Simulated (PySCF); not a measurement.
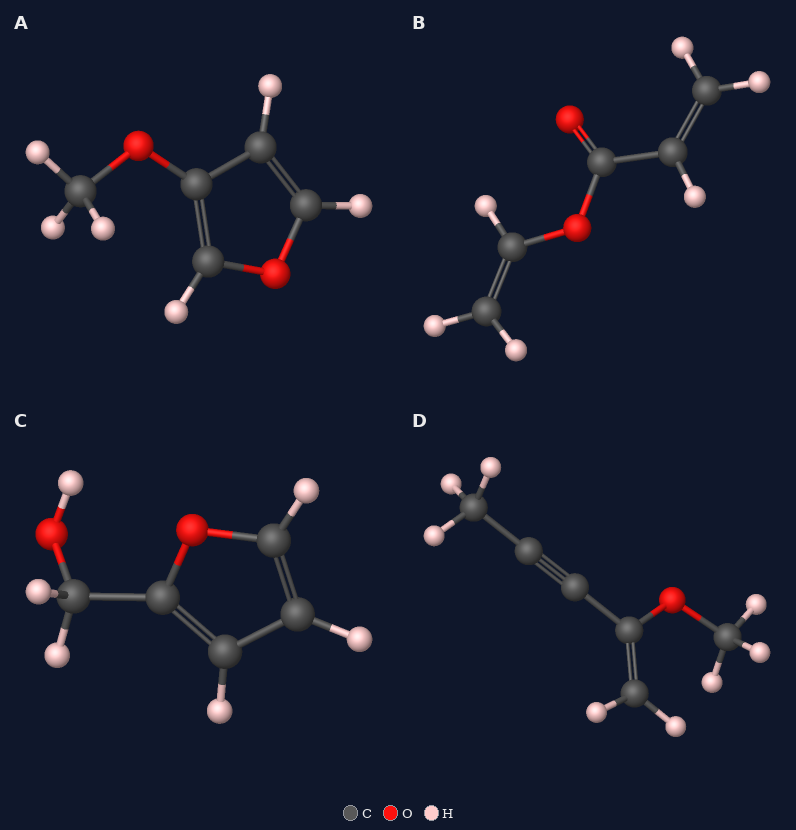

Simulated data, not a measurement (program: PySCF).

```xyz
13
charge 0, multiplicity 1
C    -2.0321    0.0542   -0.0768
O    -0.9476    0.8972   -0.3489
C     0.2658    0.3666   -0.1417
C     1.4849    1.0818   -0.3663
C     2.4784    0.2077   -0.0442
O     1.9735   -0.9705    0.3541
C     0.6201   -0.8834    0.2978
H    -2.0110   -0.8485   -0.7147
H    -2.0397   -0.2636    0.9819
H    -2.9478    0.6207   -0.2876
H     1.5810    2.1053   -0.7189
H     3.5624    0.2892   -0.0520
H     0.0623   -1.7660    0.5928
```

Which picture belongs to the input above?

A. The file holds C5H6O2, `COc1ccoc1`.

Cost: 4 timed runs behind this (inputs of 13 to 15 atoms) took 16 to 43 s of wall time each, on one thread (processor not recorded).
